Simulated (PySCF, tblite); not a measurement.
# C5H12BNO2: geometry, infrared bands and NMR shifts

What infrared bands and NMR shifts should C5H12BNO2 (`C=C(C)COB(N)OC`) show?

Computed with tblite 0.8.0 and PySCF 2.14.0, with density-fitted response routines of our own, on a single molecule in the gas phase. Atoms are numbered from 0 throughout.

## (1) The molecule as given

21 atoms, charge 0, multiplicity 1; geometry from: force field or distance geometry start.

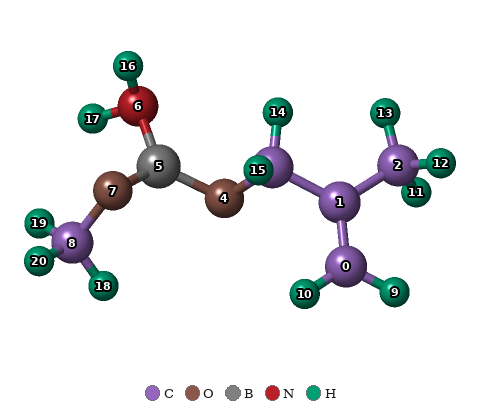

As it starts; carbon purple, oxygen brown, boron grey, nitrogen red, hydrogen teal, atoms numbered.

## (2) Geometry optimisation with GFN2-xTB

What the job is given:

```
{"job": {"kind": "relax", "xc": "GFN2-xTB", "basis": "xTB"}, "charge": 0, "multiplicity": 1}
C     -2.328300    -0.535400    -1.375800
C     -2.086300    -0.145100    -0.125300
C     -3.116200    -0.367500     0.951700
C     -0.760800     0.504500     0.208900
O      0.271600    -0.444500     0.026200
B      1.562500     0.203900     0.291000
N      2.146600     0.177900     1.697800
O      2.289300     0.910400    -0.783300
C      3.109600    -0.023300    -1.456700
H     -3.288100    -0.998200    -1.629700
H     -1.605000    -0.387600    -2.162800
H     -3.366700    -1.449000     1.029700
H     -4.054700     0.193900     0.694600
H     -2.771500    -0.012000     1.938200
H     -0.775700     0.858300     1.277600
H     -0.638900     1.385900    -0.436400
H      2.286900     1.170500     1.998800
H      3.089800    -0.270600     1.640300
H      2.506600    -0.832200    -1.922400
H      3.890500    -0.440000    -0.777400
H      3.629700     0.517000    -2.272100
```

Launch:

```
$ OMP_NUM_THREADS=1 python probes_run.py task.json out
```

One launch serves the whole session: the jobs run in the order shown.

The log of the run:

```text
step      E/eV     max force
  0    -791.86971    2.860
  1    -792.15443    1.805
  2    -792.30483    1.039
  3    -792.33292    0.565
  4    -792.34755    0.292
  5    -792.35963    0.316
  6    -792.38162    0.349
  7    -792.40077    0.403
  8    -792.42356    0.399
  9    -792.45131    0.531
 10    -792.49292    0.660
 11    -792.54669    0.654
 12    -792.60608    0.543
 13    -792.65660    0.396
 14    -792.68735    0.338
 15    -792.71267    0.363
 16    -792.73924    0.449
 17    -792.76593    0.463
 18    -792.79291    0.493
 19    -792.82527    0.529
 20    -792.86629    0.540
 21    -792.91295    0.634
 22    -792.96384    0.777
 23    -793.01328    0.803
 24    -793.04020    1.254
 25    -793.08619    0.410
 26    -793.11981    0.334
 27    -793.16316    0.460
 28    -793.19199    0.444
 29    -793.22586    0.597
 30    -793.26743    0.535
 31    -793.28949    0.463
 32    -793.31311    0.361
 33    -793.33337    0.349
 34    -793.36926    0.377
 35    -793.39624    0.339
 36    -793.41474    0.328
 37    -793.43176    0.331
 38    -793.45030    0.487
 39    -793.47237    0.318
 40    -793.49678    0.320
 41    -793.50682    0.219
 42    -793.51338    0.182
 43    -793.52004    0.180
 44    -793.52789    0.203
 45    -793.53580    0.239
 46    -793.54475    0.247
 47    -793.55408    0.275
 48    -793.56466    0.211
 49    -793.57419    0.221
 50    -793.58404    0.197
 51    -793.59216    0.215
 52    -793.60328    0.215
 53    -793.61240    0.235
 54    -793.61969    0.296
 55    -793.62657    0.222
 56    -793.63543    0.249
 57    -793.64499    0.299
 58    -793.65302    0.239
 59    -793.66180    0.224
 60    -793.67060    0.190
 61    -793.67813    0.312
 62    -793.68667    0.273
 63    -793.69616    0.202
 64    -793.71346    0.219
 65    -793.72162    0.197
 66    -793.73217    0.275
 67    -793.73780    0.171
 68    -793.74403    0.173
 69    -793.75276    0.192
 70    -793.76025    0.155
 71    -793.76681    0.169
 72    -793.77302    0.182
 73    -793.77891    0.383
 74    -793.78361    0.142
 75    -793.78786    0.207
 76    -793.79160    0.103
 77    -793.79362    0.129
 78    -793.79605    0.098
 79    -793.79754    0.086
 80    -793.79859    0.062
 81    -793.79949    0.048
 82    -793.80014    0.055
 83    -793.80075    0.055
 84    -793.80147    0.060
 85    -793.80225    0.053
 86    -793.80298    0.056
 87    -793.80373    0.081
 88    -793.80469    0.095
 89    -793.80601    0.094
 90    -793.80750    0.083
 91    -793.80881    0.073
 92    -793.80983    0.071
 93    -793.81080    0.066
 94    -793.81191    0.076
 95    -793.81313    0.079
 96    -793.81437    0.093
 97    -793.81575    0.099
 98    -793.81714    0.087
 99    -793.81891    0.097
100    -793.82110    0.159
101    -793.82396    0.115
102    -793.82610    0.210
103    -793.82810    0.171
104    -793.82952    0.145
105    -793.83174    0.123
106    -793.83289    0.142
107    -793.83527    0.129
108    -793.83829    0.131
109    -793.84214    0.198
110    -793.84707    0.230
111    -793.85295    0.167
112    -793.85264    0.453
113    -793.86122    0.136
114    -793.86457    0.120
115    -793.87169    0.163
116    -793.87523    0.199
117    -793.88169    0.157
118    -793.88366    0.428
119    -793.88984    0.191
120    -793.89271    0.121
121    -793.89681    0.178
122    -793.89921    0.127
123    -793.90318    0.105
124    -793.90582    0.115
125    -793.90739    0.157
126    -793.90866    0.095
127    -793.90947    0.084
128    -793.91008    0.047
129    -793.91067    0.049
130    -793.91113    0.051
131    -793.91163    0.049
132    -793.91208    0.049
133    -793.91253    0.043
134    -793.91296    0.044
135    -793.91345    0.053
136    -793.91406    0.053
137    -793.91470    0.070
138    -793.91525    0.055
139    -793.91569    0.042
140    -793.91609    0.046
141    -793.91662    0.059
142    -793.91734    0.067
143    -793.91825    0.072
144    -793.91920    0.065
145    -793.92022    0.083
146    -793.92161    0.091
147    -793.92363    0.145
148    -793.92619    0.191
149    -793.92985    0.206
150    -793.93440    0.129
151    -793.93777    0.158
152    -793.93729    0.327
153    -793.94146    0.115
154    -793.94323    0.102
155    -793.94526    0.125
156    -793.94671    0.132
157    -793.94864    0.092
158    -793.95012    0.110
159    -793.95040    0.103
160    -793.95117    0.080
161    -793.95161    0.065
162    -793.95231    0.040
163    -793.95260    0.041
164    -793.95289    0.044
165    -793.95322    0.041
166    -793.95360    0.046
167    -793.95380    0.062
168    -793.95424    0.046
169    -793.95459    0.040
170    -793.95514    0.043
171    -793.95546    0.044
172    -793.95592    0.053
173    -793.95649    0.054
174    -793.95703    0.045
175    -793.95738    0.037
176    -793.95761    0.041
177    -793.95791    0.045
178    -793.95833    0.086
179    -793.95876    0.070
180    -793.95948    0.061
181    -793.96034    0.073
182    -793.96115    0.069
183    -793.96213    0.062
184    -793.96323    0.056
185    -793.96414    0.069
186    -793.96492    0.109
187    -793.96611    0.074
188    -793.96779    0.092
189    -793.96882    0.074
190    -793.96963    0.067
191    -793.97026    0.052
192    -793.97066    0.049
193    -793.97094    0.042
194    -793.97116    0.039
195    -793.97141    0.040
196    -793.97154    0.032
197    -793.97170    0.023
198    -793.97181    0.024
199    -793.97192    0.020
200    -793.97200    0.021
201    -793.97206    0.014
202    -793.97212    0.018
203    -793.97217    0.016
204    -793.97221    0.014
205    -793.97224    0.013
206    -793.97226    0.010
207    -793.97228    0.010
208    -793.97229    0.007
```

Hardware: 1 thread of Intel Xeon at 2.50GHz, shared host.

Relaxation path: (not every step is listed)

```
step  energy from step 0 (eV)  largest force (eV/Å)
   0                   0.0000                2.8600
   1                  -0.2847                1.8045
   2                  -0.4351                1.0393
   3                  -0.4632                0.5646
   4                  -0.4778                0.2916
   5                  -0.4899                0.3165
   6                  -0.5119                0.3493
   7                  -0.5311                0.4027
   8                  -0.5538                0.3989
  27                  -1.2934                0.4602
  46                  -1.6750                0.2468
  65                  -1.8519                0.1965
  84                  -1.9318                0.0597
 103                  -1.9584                0.1706
 122                  -2.0295                0.1267
 141                  -2.0469                0.0591
 160                  -2.0815                0.0801
 179                  -2.0890                0.0696
 198                  -2.1021                0.0244
 203                  -2.1025                0.0158
 204                  -2.1025                0.0137
 205                  -2.1025                0.0127
 206                  -2.1025                0.0103
 207                  -2.1026                0.0105
 208                  -2.1026                0.0073
```

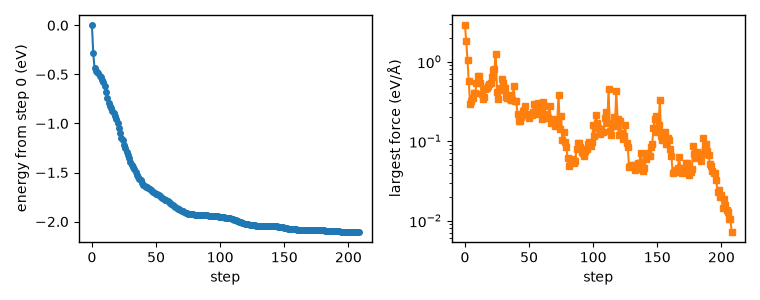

Energy and force, step by step.

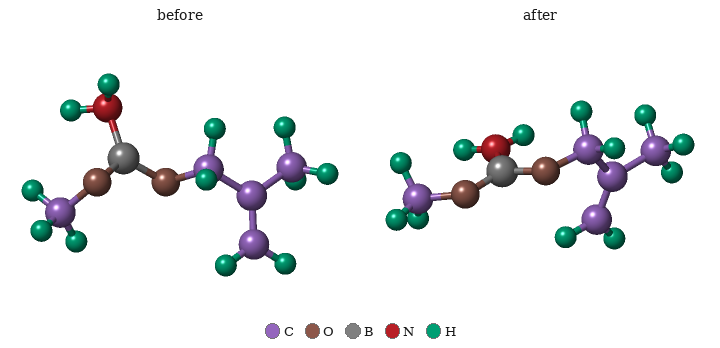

Before and after, at one scale.

Close pairs (by a distance rule), those that changed most:

```
  bond  before (Å)  after (Å)  change (Å)
 B5–O7       1.477      1.369      -0.108
 B5–N6       1.523      1.416      -0.107
 O4–B5       1.469      1.368      -0.101
N6–H16       1.047      1.002      -0.044
N6–H17       1.046      1.002      -0.044
C2–H12       1.123      1.089      -0.034
C2–H11       1.113      1.086      -0.026
C3–H14       1.126      1.102      -0.024
```

The end geometry stands in the next job.

## (3) Harmonic vibrations with GFN2-xTB

What the job is given:

```
{"job": {"kind": "ir", "xc": "GFN2-xTB", "basis": "xTB"}, "charge": 0, "multiplicity": 1}
C     -1.623313    -0.902353    -0.843685
C     -1.838459    -0.041408     0.136083
C     -2.963945    -0.181375     1.117799
C     -0.978658     1.184816     0.351682
O      0.138027     1.287067    -0.489256
B      1.242084     0.488552    -0.370279
N      1.382051    -0.506992     0.626993
O      2.212742     0.760289    -1.296203
C      3.421728     0.052034    -1.356138
H     -2.248078    -1.767674    -0.987282
H     -0.813276    -0.765487    -1.538425
H     -3.558447    -1.063781     0.898365
H     -3.609422     0.695114     1.077178
H     -2.579858    -0.261064     2.134467
H     -0.670024     1.222076     1.408779
H     -1.588671     2.076705     0.154364
H      0.636984    -0.769381     1.244164
H      2.183246    -1.105093     0.699714
H      3.251650    -1.019163    -1.511691
H      4.009769     0.186000    -0.441612
H      3.984949     0.448061    -2.202152
```

The log of the run:

```text
mode    cm-1     km/mol
  1      40.1      0.27
  2      53.4      0.05
  3      76.5      4.25
  4     124.4      0.22
  5     135.3      1.01
  6     139.7      0.16
  7     186.3      2.13
  8     249.3      2.99
  9     273.5      6.02
 10     316.1      7.70
 11     330.6    191.88
 12     406.6      3.40
 13     421.7      0.37
 14     422.5      3.04
 15     450.9      6.11
 16     538.2     65.24
 17     572.3     29.68
 18     683.5      0.18
 19     775.7     27.62
 20     814.4      4.66
 21     866.9      0.83
 22     900.3     23.37
 23     961.1      1.33
 24     977.0      3.64
 25    1010.4      6.60
 26    1047.5      3.54
 27    1058.9      0.15
 28    1128.8      1.44
 29    1136.2     50.55
 30    1154.6      1.70
 31    1229.4    431.32
 32    1232.2      3.16
 33    1255.8    446.77
 34    1303.7    279.66
 35    1337.4     42.27
 36    1395.5      1.26
 37    1410.6      7.07
 38    1414.5      8.83
 39    1455.9      5.63
 40    1479.8      4.11
 41    1481.5      3.38
 42    1485.4      4.99
 43    1486.8     13.86
 44    1529.8    131.98
 45    1735.4     21.43
 46    2827.7     58.77
 47    2890.1     38.51
 48    2905.2     57.24
 49    2921.3     49.12
 50    2986.6     27.16
 51    3000.9     31.98
 52    3017.3     32.28
 53    3051.2     24.83
 54    3105.9     23.45
 55    3138.6     30.68
 56    3542.1      0.88
 57    3581.6      0.08
```

Which atoms move in the most intense modes:

```
cm⁻¹  km/mol                        atoms
 331   191.9  H17 42 %, H16 35 %, N6 19 %
 538    65.2                      B5 68 %
1229   431.3             C1 28 %, B5 25 %
1256   446.8    B5 33 %, C1 20 %, O4 11 %
1304   279.7                      B5 53 %
1530   132.0  H16 40 %, H17 39 %, N6 14 %
2828    58.8                     H14 88 %
2905    57.2           H18 54 %, H19 37 %
```

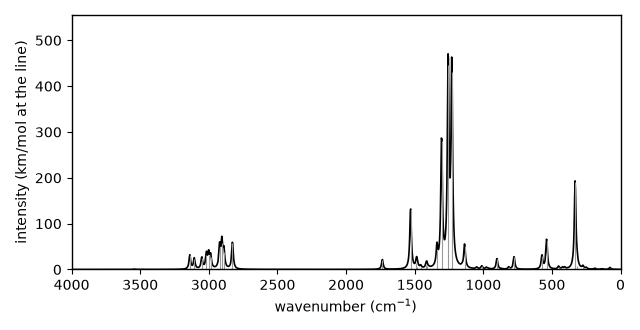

The infrared spectrum from these modes, unscaled. Lines are broadened to a width of 14 cm⁻¹ (Lorentzian).

## (4) Nuclear shieldings: PBE0/pcSseg-1

Same as in step 3 but for these lines:

```diff
@@ -1,2 +1,2 @@
-{"job": {"kind": "ir", "xc": "GFN2-xTB", "basis": "xTB"}, "charge": 0, "multiplicity": 1}
+{"job": {"kind": "nmr", "xc": "PBE0", "basis": "pcSseg-1"}, "charge": 0, "multiplicity": 1}
 C     -1.623313    -0.902353    -0.843685
```

With the program's defaults for keys left out, this is: GIAO PBE0/pcSseg-1 NMR shielding, non-relativistic, gas phase.

The log of the run:

```text
coarse grid: 17192 points
cycle   1  E = -427.1401247747  dE =  1.191e+00  |g| = 8.814e-01  |ddm| = 3.922e+00
cycle   2  E = -427.0101124815  dE =  1.300e-01  |g| = 1.231e+00  |ddm| = 1.761e+00
cycle   3  E = -427.2902477604  dE = -2.801e-01  |g| = 1.333e-01  |ddm| = 1.145e+00
cycle   4  E = -427.2933807693  dE = -3.133e-03  |g| = 5.116e-02  |ddm| = 1.236e-01
cycle   5  E = -427.2939181524  dE = -5.374e-04  |g| = 1.394e-02  |ddm| = 4.421e-02
cycle   6  E = -427.2939587448  dE = -4.059e-05  |g| = 4.451e-03  |ddm| = 1.239e-02
cycle   7  E = -427.2939631843  dE = -4.439e-06  |g| = 1.185e-03  |ddm| = 4.314e-03
final grid: 165120 points
cycle   8  E = -427.3648330245  dE = -4.754e-05  |g| = 1.449e-02  |ddm| = 3.449e-02
cycle   9  E = -427.3647918607  dE =  4.116e-05  |g| = 2.097e-02  |ddm| = 2.116e-02
cycle  10  E = -427.3648732092  dE = -8.135e-05  |g| = 1.738e-03  |ddm| = 1.349e-02
cycle  11  E = -427.3648738905  dE = -6.813e-07  |g| = 1.979e-04  |ddm| = 1.611e-03
cycle  12  E = -427.3648738964  dE = -5.928e-09  |g| = 1.158e-04  |ddm| = 2.450e-04
cycle  13  E = -427.3648738993  dE = -2.931e-09  |g| = 4.343e-05  |ddm| = 1.251e-04
cycle  14  E = -427.3648738998  dE = -4.554e-10  |g| = 8.016e-06  |ddm| = 4.371e-05
converged SCF energy = -427.3648738998

GIAO shielding tensors (ppm)
atom      isotropic    diamagn.    paramagn.     s11        s22        s33       span
  0 C       70.179     255.857    -185.679    -37.622     84.100    164.057    201.679
  1 C       36.734     266.567    -229.833    -84.880     41.633    153.451    238.331
  2 C      164.841     245.206     -80.365    150.452    155.007    189.065     38.614
  3 C      115.659     245.536    -129.876     91.264    103.326    152.389     61.125
  4 O      249.334     397.532    -148.198    147.179    281.977    318.847    171.668
  5 B       80.548     199.899    -119.352     70.428     81.516     89.699     19.270
  6 N      219.928     323.084    -103.157    188.216    229.724    241.843     53.627
  7 O      273.377     395.466    -122.089    158.237    320.154    341.740    183.503
  8 C      133.779     242.695    -108.916    107.967    109.473    183.895     75.928
  9 H       26.316      31.990      -5.674     23.481     25.651     29.816      6.335
 10 H       26.370      34.685      -8.315     23.038     25.555     30.518      7.481
 11 H       29.770      28.703       1.066     25.714     28.465     35.130      9.415
 12 H       30.040      27.400       2.639     26.032     28.038     36.049     10.016
 13 H       30.161      29.560       0.601     26.225     28.883     35.375      9.149
 14 H       27.571      33.232      -5.661     23.406     27.552     31.756      8.350
 15 H       27.122      30.273      -3.151     21.907     27.494     31.965     10.058
 16 H       30.253      37.029      -6.776     22.880     29.346     38.532     15.652
 17 H       29.921      34.343      -4.422     23.078     27.856     38.830     15.753
 18 H       28.158      29.814      -1.656     24.388     26.136     33.950      9.562
 19 H       28.164      28.169      -0.005     24.459     25.820     34.213      9.753
 20 H       27.677      26.752       0.925     23.201     25.689     34.141     10.940
```

It took 2.1 min on 1 thread of Intel Xeon at 2.50GHz, shared host; peak memory 0.95 GiB.

The references, computed at this level on geometries of the same kind, shield at (ppm): 1H TMS 31.72, 13C TMS 186.9, 15N NH3 267.7, 17O H2O 336.1, 11B BF3·OEt2 100.1. Their shielding less the atom's gives the shift. The references are single molecules in the gas phase, so shifts against H2O, NH3, PH3, H3PO4 or CFCl3 are not on the usual liquid scales and can be off by tens of ppm. Atoms listed in one row are averaged.

```
        atoms                                 environment  σ (ppm)  δ (ppm)  δ scaled to CDCl3
           C1             fully substituted alkene carbon     36.7    150.2              144.7
           C0                        terminal =CH2 carbon     70.2    116.7              112.0
           C3                 allylic sp3 CH2 bonded to O    115.7     71.3               67.6
           C8                   methyl carbon bonded to O    133.8     53.1               50.0
           C2                       allylic methyl carbon    164.8     22.1               19.6
           H9          hydrogen on a terminal =CH2 carbon    26.32     5.40               5.20
          H10          hydrogen on a terminal =CH2 carbon    26.37     5.35               5.15
     H14, H15  hydrogen on an allylic sp3 CH2 bonded to O    27.35     4.37               4.23
H18, H19, H20     hydrogen on a methyl carbon bonded to O    28.00     3.72               3.61
H11, H12, H13        hydrogen on an allylic methyl carbon    29.99     1.73               1.73
     H16, H17          hydrogen on a nitrogen bonded to B    30.09     1.63                  –
           O4                       oxygen bonded to C, B    249.3     86.7                  –
           O7                       oxygen bonded to C, B    273.4     62.7                  –
           B5                      boron bonded to N, 2 O     80.5     19.5                  –
           N6                   nitrogen bonded to B, 2 H    219.9     47.8                  –
```

The scaled column applies a straight-line fit of computed shieldings to shifts measured in CDCl3 (root-mean-square error 0.16 ppm for H, 1.9 ppm for C).

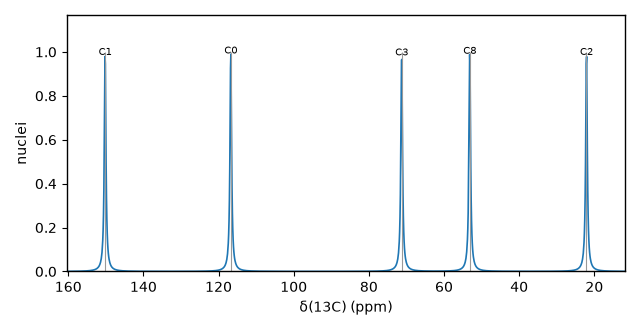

13C lines at the computed shifts, without couplings. Lines are broadened to a width of 0.51 ppm (Lorentzian).

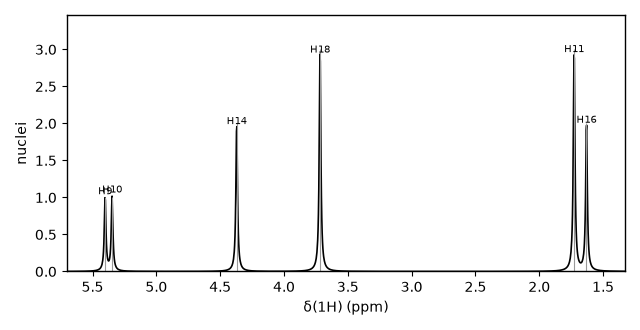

1H lines at the computed shifts, without couplings. Lines are broadened to a width of 0.02 ppm (Lorentzian).

The run also stored atomic charges by several schemes (e):

```
atoms  Mulliken    IAO  Hirshfeld  ESP fit
   C0     -0.05  -0.34      -0.12    -0.64
   C1     -0.54   0.00       0.01     0.30
   C2     -0.16  -0.43      -0.12    -0.64
   C3      0.20  -0.05       0.01     0.22
   O4     -0.51  -0.41      -0.18    -0.61
   B5      0.62   0.51       0.24     0.92
   N6     -0.53  -0.63      -0.27    -1.05
   O7     -0.50  -0.41      -0.20    -0.46
   C8     -0.03  -0.20      -0.03    -0.08
```

Mulliken charges:

C0 -0.05; C1 -0.54; C2 -0.16; C3 0.20; O4 -0.51; B5 0.62; N6 -0.53; O7 -0.50; C8 -0.03; H9 0.10; H10 0.13; H11 0.12; H12 0.12; H13 0.12; H14 0.10; H15 0.14; H16 0.19; H17 0.18; H18 0.09; H19 0.09; H20 0.13

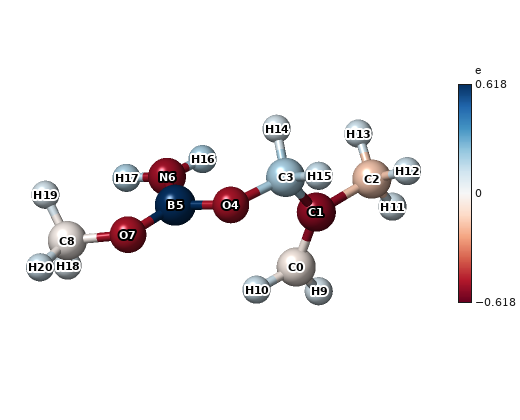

Mulliken charges, as colours on the atoms.

Mayer bond orders: C0–C1 1.98, C1–C2 1.05, C1–C3 0.98, C3–O4 0.93, O4–B5 1.08, B5–N6 1.16, B5–O7 1.13, O7–C8 0.92.

The fields below are evaluated on a grid from the run's orbitals.

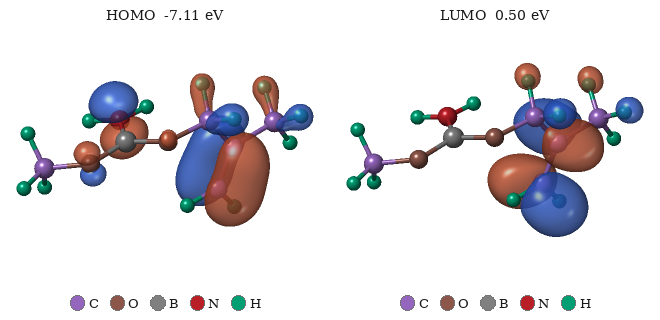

Frontier orbitals at PBE0/pcSseg-1; each surface holds 70 % of the orbital's density, blue and red mark the sign.

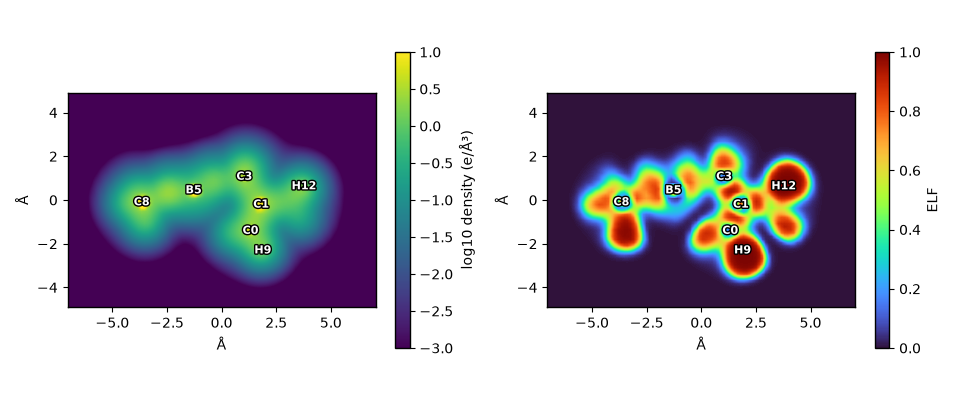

Density (left) and ELF (right) in a plane through or near 7 of the atoms.

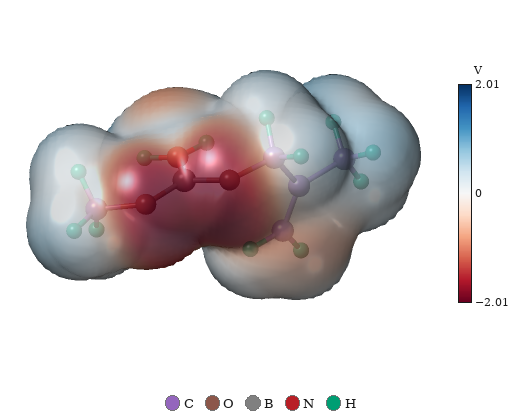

Electrostatic potential on the surface of density 0.002 e/bohr³; red is low, blue high. It runs from -2.01 V near O7 to 1.56 V near H17.

## (5) Outcome

```
                                                              quantity                                   value
                             strongest single infrared mode (GFN2-xTB)                   1256 cm⁻¹, 447 km/mol
                                          zero-point energy (GFN2-xTB)                          107.9 kcal/mol
                                13C shifts against TMS (PBE0/pcSseg-1)      150.2, 116.7, 71.3, 53.1, 22.1 ppm
1H shifts against TMS (PBE0/pcSseg-1, means over atoms taken as alike)  5.40, 5.35, 4.37, 3.72, 1.73, 1.63 ppm
                                17O shifts against H2O (PBE0/pcSseg-1)                          86.7, 62.7 ppm
                           11B shifts against BF3·OEt2 (PBE0/pcSseg-1)                                19.5 ppm
                                15N shifts against NH3 (PBE0/pcSseg-1)                                47.8 ppm
                                 surface potential, least and greatest                      -2.01 V and 1.56 V
```

**Reading.** Over 208 steps the energy fell by 2.103 eV; of the close pairs, B5–O7 changed most, 1.477 to 1.369 Å. No mode is imaginary among the 57: a minimum at this level. The strongest single mode, at 1256 cm⁻¹, is spread over many atoms; the largest shares are those of B5, C1. Unscaled tight-binding wavenumbers are off by several per cent, some by more. Its intensities can rank the bands wrongly. At PBE0/pcSseg-1: The widest tensor belongs to C1: span 238 ppm, with a paramagnetic part of -230 ppm.
